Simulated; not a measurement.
**Molecular dynamics, with input and output: CH$_{10}$ClNSi$_{2}$ (part 1 of 3)**

CH$_{10}$ClNSi$_{2}$, computed with RKS revPBE-D4/6-31G*.

It belongs to a series of runs on one base structure; here: dynamics from the highest image of the converged band. Figures and captions count atoms from 1; the log counts them from 0 in places.

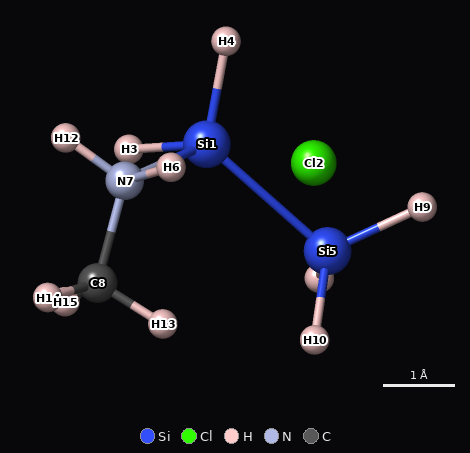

Fig. 1: The input geometry (ball-and-stick view, seen at a tilt; atoms are numbered from 1 in the order of the input). Bond lengths as drawn: C–H 1.10 Å, C–N 1.49 Å, H–N 1.03 to 1.07 Å, H–Si 1.49 to 1.52 Å, N–Si 1.92 Å and Si–Si 2.34 Å.

**Input file**
```yaml
crystal:
  periodic: [false, false, false]
  atoms:
    - { symbol: Si, position_ang: [-0.793162, -0.832893, 0.456105] }
    - { symbol: Cl, position_ang: [0.886696, 0.588322, 2.238945] }
    - { symbol: H, position_ang: [-1.346209, -1.576289, -0.75135] }
    - { symbol: H, position_ang: [-0.928433, -1.784687, 1.594532] }
    - { symbol: Si, position_ang: [-1.687479, 1.323896, 0.549699] }
    - { symbol: H, position_ang: [1.523089, -0.607068, 0.739377] }
    - { symbol: "N", position_ang: [1.03206, -0.957908, -0.139922] }
    - { symbol: C, position_ang: [1.373324, -0.059808, -1.284693] }
    - { symbol: H, position_ang: [-2.052663, 1.67976, 1.95138] }
    - { symbol: H, position_ang: [-0.715579, 2.29354, -0.047293] }
    - { symbol: H, position_ang: [-2.934644, 1.374241, -0.304105] }
    - { symbol: H, position_ang: [1.281299, -1.935784, -0.348158] }
    - { symbol: H, position_ang: [1.258977, 0.973804, -0.929079] }
    - { symbol: H, position_ang: [2.41417, -0.227726, -1.601078] }
    - { symbol: H, position_ang: [0.688553, -0.2515, -2.124457] }
basis:
  gaussian: { orbitals: "6-31G*" }
hamiltonian:
  xc: revpbe
  dispersion: d4
md:
  timestep: 0.5
  n_steps: 200
  ensemble: nve
  temperature: 300.0
  initial_velocities: maxwell_boltzmann
  seed: 6681
```

Run on 2 threads of Arm Neoverse V2, 24 GiB of memory available, shared host.

Command:
```bash
dft run input.yaml --threads 2 --pin off --max-ram 3072MiB --backend cpu --events-out ev --progress --plain --runs-dir out
```

**The program's output**
```
Engine: dft, aarch64-unknown-linux-gnu
Functional definition: revPBE
  parameter kappa = 1.245
  parameter beta = 0.06672455060314922
  exchange = pbe_x(kappa = kappa, mu = beta*pi^2/3)
  correlation = pbe_c(beta = beta)
1438 factors; their error is unknown
mean field evaluation 1: about -30955.0383 eV, gradient 4.7e1 eV
mean field evaluation 2: about -30948.8500 eV, gradient 7.0e1 eV
mean field evaluation 4: about -30960.3643 eV, gradient 4.1e0 eV
mean field evaluation 8: about -30960.4002 eV, gradient 7.4e-2 eV
mean field evaluation 16: about -30960.2909 eV, gradient 1.1e-4 eV
mean field -30960.29094194 eV, -1137.7697064772 hartree, gradient 2.2e-5 eV, S^2 0.000000; 0 other end points of the search recorded, 0 dependent functions left out
the calculation of the forces begins
reference -30960.29099197 eV, -1137.7697083159 hartree; 34, 34 occupied and 73, 73 virtual orbitals, 1438 factors
md step     0: t =     0.00 fs  T =   300.0 K  F+E_penalty+E_count = -30961.40861635 eV  E_kin = 0.504114 eV  conserved = -30960.90450235 eV  (28 SCF iters)
these checks for a lower state are left out or cut short: starts, cluster_reference, orbital_swaps, neighbouring_geometries, increment
1438 factors; their error is unknown
mean field -30960.27988125 eV, -1137.7693000044 hartree, gradient 2.0e-5 eV, S^2 0.000000; 0 other end points of the search recorded, 0 dependent functions left out
the calculation of the forces begins
reference -30960.27993127 eV, -1137.7693018428 hartree; 34, 34 occupied and 73, 73 virtual orbitals, 1438 factors
md step     1: t =     0.50 fs  T =   293.0 K  F+E_penalty+E_count = -30961.39668480 eV  E_kin = 0.492304 eV  conserved = -30960.90438044 eV  (29 SCF iters, 3 dispersion substeps)
[... from here on the SCF iterations and repeated set-up lines of each step are left out, up to the last step ...]
md step     2: t =     1.00 fs  T =   273.0 K  F+E_penalty+E_count = -30961.36270409 eV  E_kin = 0.458816 eV  conserved = -30960.90388818 eV  (30 SCF iters, 3 dispersion substeps)
md step     3: t =     1.50 fs  T =   244.8 K  F+E_penalty+E_count = -30961.31458911 eV  E_kin = 0.411440 eV  conserved = -30960.90314889 eV  (30 SCF iters, 3 dispersion substeps)
md step     4: t =     2.00 fs  T =   215.2 K  F+E_penalty+E_count = -30961.26396773 eV  E_kin = 0.361559 eV  conserved = -30960.90240874 eV  (30 SCF iters, 3 dispersion substeps)
md step     5: t =     2.50 fs  T =   190.7 K  F+E_penalty+E_count = -30961.22236685 eV  E_kin = 0.320427 eV  conserved = -30960.90193958 eV  (30 SCF iters, 3 dispersion substeps)
md step     6: t =     3.00 fs  T =   175.7 K  F+E_penalty+E_count = -30961.19708532 eV  E_kin = 0.295186 eV  conserved = -30960.90189938 eV  (31 SCF iters, 3 dispersion substeps)
md step     7: t =     3.50 fs  T =   170.5 K  F+E_penalty+E_count = -30961.18879618 eV  E_kin = 0.286545 eV  conserved = -30960.90225105 eV  (30 SCF iters, 3 dispersion substeps)
md step     8: t =     4.00 fs  T =   172.2 K  F+E_penalty+E_count = -30961.19207886 eV  E_kin = 0.289283 eV  conserved = -30960.90279635 eV  (31 SCF iters, 3 dispersion substeps)
md step     9: t =     4.50 fs  T =   175.6 K  F+E_penalty+E_count = -30961.19838480 eV  E_kin = 0.295087 eV  conserved = -30960.90329755 eV  (30 SCF iters, 3 dispersion substeps)
md step    10: t =     5.00 fs  T =   176.2 K  F+E_penalty+E_count = -30961.19968807 eV  E_kin = 0.296101 eV  conserved = -30960.90358744 eV  (30 SCF iters, 3 dispersion substeps)
md step    11: t =     5.50 fs  T =   171.1 K  F+E_penalty+E_count = -30961.19114385 eV  E_kin = 0.287534 eV  conserved = -30960.90361013 eV  (31 SCF iters, 3 dispersion substeps)
md step    12: t =     6.00 fs  T =   159.9 K  F+E_penalty+E_count = -30961.17204357 eV  E_kin = 0.268636 eV  conserved = -30960.90340724 eV  (30 SCF iters, 3 dispersion substeps)
md step    13: t =     6.50 fs  T =   144.1 K  F+E_penalty+E_count = -30961.14526918 eV  E_kin = 0.242199 eV  conserved = -30960.90307041 eV  (31 SCF iters, 3 dispersion substeps)
md step    14: t =     7.00 fs  T =   126.9 K  F+E_penalty+E_count = -30961.11589585 eV  E_kin = 0.213191 eV  conserved = -30960.90270444 eV  (30 SCF iters, 3 dispersion substeps)
md step    15: t =     7.50 fs  T =   111.4 K  F+E_penalty+E_count = -30961.08953986 eV  E_kin = 0.187137 eV  conserved = -30960.90240265 eV  (31 SCF iters, 3 dispersion substeps)
md step    16: t =     8.00 fs  T =   100.4 K  F+E_penalty+E_count = -30961.07086858 eV  E_kin = 0.168637 eV  conserved = -30960.90223145 eV  (31 SCF iters, 3 dispersion substeps)
md step    17: t =     8.50 fs  T =    95.4 K  F+E_penalty+E_count = -30961.06252602 eV  E_kin = 0.160303 eV  conserved = -30960.90222292 eV  (31 SCF iters, 3 dispersion substeps)
md step    18: t =     9.00 fs  T =    96.6 K  F+E_penalty+E_count = -30961.06461293 eV  E_kin = 0.162241 eV  conserved = -30960.90237165 eV  (29 SCF iters, 3 dispersion substeps)
md step    19: t =     9.50 fs  T =   102.4 K  F+E_penalty+E_count = -30961.07477882 eV  E_kin = 0.172143 eV  conserved = -30960.90263544 eV  (31 SCF iters, 3 dispersion substeps)
md step    20: t =    10.00 fs  T =   110.7 K  F+E_penalty+E_count = -30961.08890771 eV  E_kin = 0.185967 eV  conserved = -30960.90294048 eV  (31 SCF iters, 3 dispersion substeps)
md step    21: t =    10.50 fs  T =   118.5 K  F+E_penalty+E_count = -30961.10230405 eV  E_kin = 0.199110 eV  conserved = -30960.90319423 eV  (31 SCF iters, 3 dispersion substeps)
md step    22: t =    11.00 fs  T =   123.7 K  F+E_penalty+E_count = -30961.11117299 eV  E_kin = 0.207870 eV  conserved = -30960.90330346 eV  (31 SCF iters, 3 dispersion substeps)
md step    23: t =    11.50 fs  T =   125.5 K  F+E_penalty+E_count = -30961.11404389 eV  E_kin = 0.210832 eV  conserved = -30960.90321228 eV  (31 SCF iters, 3 dispersion substeps)
md step    24: t =    12.00 fs  T =   124.8 K  F+E_penalty+E_count = -30961.11257671 eV  E_kin = 0.209635 eV  conserved = -30960.90294148 eV  (31 SCF iters, 3 dispersion substeps)
md step    25: t =    12.50 fs  T =   124.1 K  F+E_penalty+E_count = -30961.11117486 eV  E_kin = 0.208573 eV  conserved = -30960.90260229 eV  (31 SCF iters, 3 dispersion substeps)
md step    26: t =    13.00 fs  T =   126.7 K  F+E_penalty+E_count = -30961.11521713 eV  E_kin = 0.212854 eV  conserved = -30960.90236279 eV  (31 SCF iters, 3 dispersion substeps)
md step    27: t =    13.50 fs  T =   134.6 K  F+E_penalty+E_count = -30961.12848753 eV  E_kin = 0.226126 eV  conserved = -30960.90236111 eV  (31 SCF iters, 3 dispersion substeps)
md step    28: t =    14.00 fs  T =   147.9 K  F+E_penalty+E_count = -30961.15108216 eV  E_kin = 0.248456 eV  conserved = -30960.90262644 eV  (31 SCF iters, 3 dispersion substeps)
md step    29: t =    14.50 fs  T =   164.2 K  F+E_penalty+E_count = -30961.17896092 eV  E_kin = 0.275897 eV  conserved = -30960.90306439 eV  (30 SCF iters, 3 dispersion substeps)
md step    30: t =    15.00 fs  T =   179.6 K  F+E_penalty+E_count = -30961.20536808 eV  E_kin = 0.301856 eV  conserved = -30960.90351256 eV  (31 SCF iters, 3 dispersion substeps)
md step    31: t =    15.50 fs  T =   190.1 K  F+E_penalty+E_count = -30961.22332103 eV  E_kin = 0.319505 eV  conserved = -30960.90381594 eV  (30 SCF iters, 3 dispersion substeps)
md step    32: t =    16.00 fs  T =   192.9 K  F+E_penalty+E_count = -30961.22802576 eV  E_kin = 0.324146 eV  conserved = -30960.90388013 eV  (30 SCF iters, 3 dispersion substeps)
md step    33: t =    16.50 fs  T =   187.3 K  F+E_penalty+E_count = -30961.21838535 eV  E_kin = 0.314694 eV  conserved = -30960.90369103 eV  (30 SCF iters, 3 dispersion substeps)
md step    34: t =    17.00 fs  T =   174.9 K  F+E_penalty+E_count = -30961.19725979 eV  E_kin = 0.293951 eV  conserved = -30960.90330920 eV  (30 SCF iters, 3 dispersion substeps)
md step    35: t =    17.50 fs  T =   159.3 K  F+E_penalty+E_count = -30961.17053666 eV  E_kin = 0.267688 eV  conserved = -30960.90284890 eV  (29 SCF iters, 3 dispersion substeps)
md step    36: t =    18.00 fs  T =   144.6 K  F+E_penalty+E_count = -30961.14536352 eV  E_kin = 0.242924 eV  conserved = -30960.90243995 eV  (29 SCF iters, 3 dispersion substeps)
md step    37: t =    18.50 fs  T =   134.4 K  F+E_penalty+E_count = -30961.12811643 eV  E_kin = 0.225926 eV  conserved = -30960.90219059 eV  (27 SCF iters, 3 dispersion substeps)
md step    38: t =    19.00 fs  T =   131.2 K  F+E_penalty+E_count = -30961.12270176 eV  E_kin = 0.220543 eV  conserved = -30960.90215896 eV  (31 SCF iters, 3 dispersion substeps)
md step    39: t =    19.50 fs  T =   135.3 K  F+E_penalty+E_count = -30961.12963263 eV  E_kin = 0.227290 eV  conserved = -30960.90234305 eV  (31 SCF iters, 3 dispersion substeps)
md step    40: t =    20.00 fs  T =   144.8 K  F+E_penalty+E_count = -30961.14603784 eV  E_kin = 0.243348 eV  conserved = -30960.90269016 eV  (31 SCF iters, 3 dispersion substeps)
md step    41: t =    20.50 fs  T =   156.7 K  F+E_penalty+E_count = -30961.16648949 eV  E_kin = 0.263378 eV  conserved = -30960.90311152 eV  (30 SCF iters, 3 dispersion substeps)
md step    42: t =    21.00 fs  T =   167.2 K  F+E_penalty+E_count = -30961.18440542 eV  E_kin = 0.280903 eV  conserved = -30960.90350234 eV  (30 SCF iters, 3 dispersion substeps)
md step    43: t =    21.50 fs  T =   172.6 K  F+E_penalty+E_count = -30961.19373143 eV  E_kin = 0.289973 eV  conserved = -30960.90375816 eV  (30 SCF iters, 3 dispersion substeps)
md step    44: t =    22.00 fs  T =   170.7 K  F+E_penalty+E_count = -30961.19060022 eV  E_kin = 0.286804 eV  conserved = -30960.90379653 eV  (29 SCF iters, 3 dispersion substeps)
md step    45: t =    22.50 fs  T =   161.3 K  F+E_penalty+E_count = -30961.17458253 eV  E_kin = 0.270990 eV  conserved = -30960.90359235 eV  (29 SCF iters, 3 dispersion substeps)
md step    46: t =    23.00 fs  T =   146.3 K  F+E_penalty+E_count = -30961.14903173 eV  E_kin = 0.245829 eV  conserved = -30960.90320269 eV  (30 SCF iters, 3 dispersion substeps)
md step    47: t =    23.50 fs  T =   129.4 K  F+E_penalty+E_count = -30961.12014664 eV  E_kin = 0.217383 eV  conserved = -30960.90276352 eV  (31 SCF iters, 3 dispersion substeps)
md step    48: t =    24.00 fs  T =   114.5 K  F+E_penalty+E_count = -30961.09485311 eV  E_kin = 0.192417 eV  conserved = -30960.90243627 eV  (31 SCF iters, 3 dispersion substeps)
md step    49: t =    24.50 fs  T =   104.7 K  F+E_penalty+E_count = -30961.07833057 eV  E_kin = 0.176004 eV  conserved = -30960.90232686 eV  (30 SCF iters, 3 dispersion substeps)
md step    50: t =    25.00 fs  T =   101.1 K  F+E_penalty+E_count = -30961.07238502 eV  E_kin = 0.169950 eV  conserved = -30960.90243460 eV  (31 SCF iters, 3 dispersion substeps)
md step    51: t =    25.50 fs  T =   102.8 K  F+E_penalty+E_count = -30961.07541585 eV  E_kin = 0.172745 eV  conserved = -30960.90267091 eV  (29 SCF iters, 3 dispersion substeps)
md step    52: t =    26.00 fs  T =   107.6 K  F+E_penalty+E_count = -30961.08372598 eV  E_kin = 0.180803 eV  conserved = -30960.90292307 eV  (30 SCF iters, 3 dispersion substeps)
md step    53: t =    26.50 fs  T =   113.2 K  F+E_penalty+E_count = -30961.09326195 eV  E_kin = 0.190157 eV  conserved = -30960.90310489 eV  (30 SCF iters, 3 dispersion substeps)
md step    54: t =    27.00 fs  T =   117.7 K  F+E_penalty+E_count = -30961.10099575 eV  E_kin = 0.197821 eV  conserved = -30960.90317452 eV  (31 SCF iters, 3 dispersion substeps)
md step    55: t =    27.50 fs  T =   120.5 K  F+E_penalty+E_count = -30961.10563900 eV  E_kin = 0.202509 eV  conserved = -30960.90312993 eV  (29 SCF iters, 3 dispersion substeps)
md step    56: t =    28.00 fs  T =   121.8 K  F+E_penalty+E_count = -30961.10770267 eV  E_kin = 0.204698 eV  conserved = -30960.90300449 eV  (31 SCF iters, 3 dispersion substeps)
md step    57: t =    28.50 fs  T =   122.7 K  F+E_penalty+E_count = -30961.10899288 eV  E_kin = 0.206137 eV  conserved = -30960.90285555 eV  (31 SCF iters, 3 dispersion substeps)
md step    58: t =    29.00 fs  T =   124.4 K  F+E_penalty+E_count = -30961.11173372 eV  E_kin = 0.208991 eV  conserved = -30960.90274281 eV  (31 SCF iters, 3 dispersion substeps)
md step    59: t =    29.50 fs  T =   127.9 K  F+E_penalty+E_count = -30961.11763828 eV  E_kin = 0.214931 eV  conserved = -30960.90270741 eV  (31 SCF iters, 3 dispersion substeps)
md step    60: t =    30.00 fs  T =   133.6 K  F+E_penalty+E_count = -30961.12725439 eV  E_kin = 0.224494 eV  conserved = -30960.90276087 eV  (31 SCF iters, 3 dispersion substeps)
md step    61: t =    30.50 fs  T =   141.0 K  F+E_penalty+E_count = -30961.13976317 eV  E_kin = 0.236875 eV  conserved = -30960.90288809 eV  (31 SCF iters, 3 dispersion substeps)
md step    62: t =    31.00 fs  T =   148.9 K  F+E_penalty+E_count = -30961.15320374 eV  E_kin = 0.250148 eV  conserved = -30960.90305579 eV  (31 SCF iters, 3 dispersion substeps)
md step    63: t =    31.50 fs  T =   155.8 K  F+E_penalty+E_count = -30961.16499221 eV  E_kin = 0.261770 eV  conserved = -30960.90322212 eV  (31 SCF iters, 3 dispersion substeps)
md step    64: t =    32.00 fs  T =   160.2 K  F+E_penalty+E_count = -30961.17259911 eV  E_kin = 0.269259 eV  conserved = -30960.90333996 eV  (30 SCF iters, 3 dispersion substeps)
md step    65: t =    32.50 fs  T =   161.2 K  F+E_penalty+E_count = -30961.17430433 eV  E_kin = 0.270941 eV  conserved = -30960.90336362 eV  (31 SCF iters, 3 dispersion substeps)
md step    66: t =    33.00 fs  T =   158.7 K  F+E_penalty+E_count = -30961.16991775 eV  E_kin = 0.266657 eV  conserved = -30960.90326111 eV  (30 SCF iters, 3 dispersion substeps)
md step    67: t =    33.50 fs  T =   153.7 K  F+E_penalty+E_count = -30961.16124193 eV  E_kin = 0.258203 eV  conserved = -30960.90303871 eV  (29 SCF iters, 3 dispersion substeps)
md step    68: t =    34.00 fs  T =   148.3 K  F+E_penalty+E_count = -30961.15191437 eV  E_kin = 0.249153 eV  conserved = -30960.90276177 eV  (30 SCF iters, 3 dispersion substeps)
md step    69: t =    34.50 fs  T =   145.1 K  F+E_penalty+E_count = -30961.14634810 eV  E_kin = 0.243802 eV  conserved = -30960.90254592 eV  (30 SCF iters, 3 dispersion substeps)
md step    70: t =    35.00 fs  T =   146.1 K  F+E_penalty+E_count = -30961.14794188 eV  E_kin = 0.245438 eV  conserved = -30960.90250396 eV  (29 SCF iters, 3 dispersion substeps)
md step    71: t =    35.50 fs  T =   151.6 K  F+E_penalty+E_count = -30961.15736679 eV  E_kin = 0.254691 eV  conserved = -30960.90267608 eV  (29 SCF iters, 3 dispersion substeps)
md step    72: t =    36.00 fs  T =   160.1 K  F+E_penalty+E_count = -30961.17196494 eV  E_kin = 0.268969 eV  conserved = -30960.90299614 eV  (30 SCF iters, 3 dispersion substeps)
md step    73: t =    36.50 fs  T =   168.6 K  F+E_penalty+E_count = -30961.18672682 eV  E_kin = 0.283394 eV  conserved = -30960.90333327 eV  (31 SCF iters, 3 dispersion substeps)
md step    74: t =    37.00 fs  T =   174.2 K  F+E_penalty+E_count = -30961.19628383 eV  E_kin = 0.292720 eV  conserved = -30960.90356356 eV  (30 SCF iters, 3 dispersion substeps)
md step    75: t =    37.50 fs  T =   174.5 K  F+E_penalty+E_count = -30961.19683168 eV  E_kin = 0.293209 eV  conserved = -30960.90362271 eV  (28 SCF iters, 3 dispersion substeps)
md step    76: t =    38.00 fs  T =   168.8 K  F+E_penalty+E_count = -30961.18718929 eV  E_kin = 0.283678 eV  conserved = -30960.90351121 eV  (31 SCF iters, 3 dispersion substeps)
md step    77: t =    38.50 fs  T =   158.1 K  F+E_penalty+E_count = -30961.16886222 eV  E_kin = 0.265589 eV  conserved = -30960.90327334 eV  (31 SCF iters, 3 dispersion substeps)
md step    78: t =    39.00 fs  T =   144.3 K  F+E_penalty+E_count = -30961.14538264 eV  E_kin = 0.242406 eV  conserved = -30960.90297709 eV  (31 SCF iters, 3 dispersion substeps)
md step    79: t =    39.50 fs  T =   130.1 K  F+E_penalty+E_count = -30961.12125835 eV  E_kin = 0.218565 eV  conserved = -30960.90269326 eV  (30 SCF iters, 3 dispersion substeps)
md step    80: t =    40.00 fs  T =   118.1 K  F+E_penalty+E_count = -30961.10085350 eV  E_kin = 0.198374 eV  conserved = -30960.90247936 eV  (30 SCF iters, 3 dispersion substeps)
md step    81: t =    40.50 fs  T =   110.2 K  F+E_penalty+E_count = -30961.08747380 eV  E_kin = 0.185106 eV  conserved = -30960.90236768 eV  (30 SCF iters, 3 dispersion substeps)
md step    82: t =    41.00 fs  T =   107.4 K  F+E_penalty+E_count = -30961.08282745 eV  E_kin = 0.180459 eV  conserved = -30960.90236799 eV  (31 SCF iters, 3 dispersion substeps)
md step    83: t =    41.50 fs  T =   109.7 K  F+E_penalty+E_count = -30961.08685700 eV  E_kin = 0.184384 eV  conserved = -30960.90247316 eV  (31 SCF iters, 3 dispersion substeps)
md step    84: t =    42.00 fs  T =   116.2 K  F+E_penalty+E_count = -30961.09786052 eV  E_kin = 0.195198 eV  conserved = -30960.90266273 eV  (30 SCF iters, 3 dispersion substeps)
md step    85: t =    42.50 fs  T =   124.9 K  F+E_penalty+E_count = -30961.11284757 eV  E_kin = 0.209950 eV  conserved = -30960.90289789 eV  (31 SCF iters, 3 dispersion substeps)
md step    86: t =    43.00 fs  T =   133.9 K  F+E_penalty+E_count = -30961.12816047 eV  E_kin = 0.225036 eV  conserved = -30960.90312455 eV  (31 SCF iters, 3 dispersion substeps)
md step    87: t =    43.50 fs  T =   141.1 K  F+E_penalty+E_count = -30961.14034824 eV  E_kin = 0.237070 eV  conserved = -30960.90327819 eV  (30 SCF iters, 3 dispersion substeps)
md step    88: t =    44.00 fs  T =   145.1 K  F+E_penalty+E_count = -30961.14715865 eV  E_kin = 0.243850 eV  conserved = -30960.90330842 eV  (31 SCF iters, 3 dispersion substeps)
md step    89: t =    44.50 fs  T =   145.8 K  F+E_penalty+E_count = -30961.14828306 eV  E_kin = 0.245075 eV  conserved = -30960.90320821 eV  (31 SCF iters, 3 dispersion substeps)
md step    90: t =    45.00 fs  T =   144.2 K  F+E_penalty+E_count = -30961.14541704 eV  E_kin = 0.242387 eV  conserved = -30960.90303044 eV  (31 SCF iters, 3 dispersion substeps)
md step    91: t =    45.50 fs  T =   142.0 K  F+E_penalty+E_count = -30961.14142439 eV  E_kin = 0.238557 eV  conserved = -30960.90286773 eV  (30 SCF iters, 3 dispersion substeps)
md step    92: t =    46.00 fs  T =   140.5 K  F+E_penalty+E_count = -30961.13892573 eV  E_kin = 0.236126 eV  conserved = -30960.90279952 eV  (30 SCF iters, 3 dispersion substeps)
md step    93: t =    46.50 fs  T =   140.6 K  F+E_penalty+E_count = -30961.13910228 eV  E_kin = 0.236261 eV  conserved = -30960.90284107 eV  (30 SCF iters, 3 dispersion substeps)
md step    94: t =    47.00 fs  T =   141.9 K  F+E_penalty+E_count = -30961.14144754 eV  E_kin = 0.238509 eV  conserved = -30960.90293856 eV  (27 SCF iters, 3 dispersion substeps)
md step    95: t =    47.50 fs  T =   143.7 K  F+E_penalty+E_count = -30961.14453932 eV  E_kin = 0.241524 eV  conserved = -30960.90301515 eV  (30 SCF iters, 3 dispersion substeps)
md step    96: t =    48.00 fs  T =   145.3 K  F+E_penalty+E_count = -30961.14718668 eV  E_kin = 0.244163 eV  conserved = -30960.90302414 eV  (30 SCF iters, 3 dispersion substeps)
md step    97: t =    48.50 fs  T =   146.5 K  F+E_penalty+E_count = -30961.14916554 eV  E_kin = 0.246197 eV  conserved = -30960.90296897 eV  (29 SCF iters, 3 dispersion substeps)
md step    98: t =    49.00 fs  T =   147.8 K  F+E_penalty+E_count = -30961.15120619 eV  E_kin = 0.248317 eV  conserved = -30960.90288894 eV  (30 SCF iters, 3 dispersion substeps)
md step    99: t =    49.50 fs  T =   149.7 K  F+E_penalty+E_count = -30961.15442570 eV  E_kin = 0.251595 eV  conserved = -30960.90283036 eV  (30 SCF iters, 3 dispersion substeps)
md step   100: t =    50.00 fs  T =   152.8 K  F+E_penalty+E_count = -30961.15963149 eV  E_kin = 0.256810 eV  conserved = -30960.90282180 eV  (29 SCF iters, 3 dispersion substeps)
```

The revPBE-D4/6-31G* dynamics run behind this (15 atoms in its input) took 9.4 min (wall time) on 2 threads of Arm Neoverse V2. The machine was shared, so the time is rough. The program was a development build.
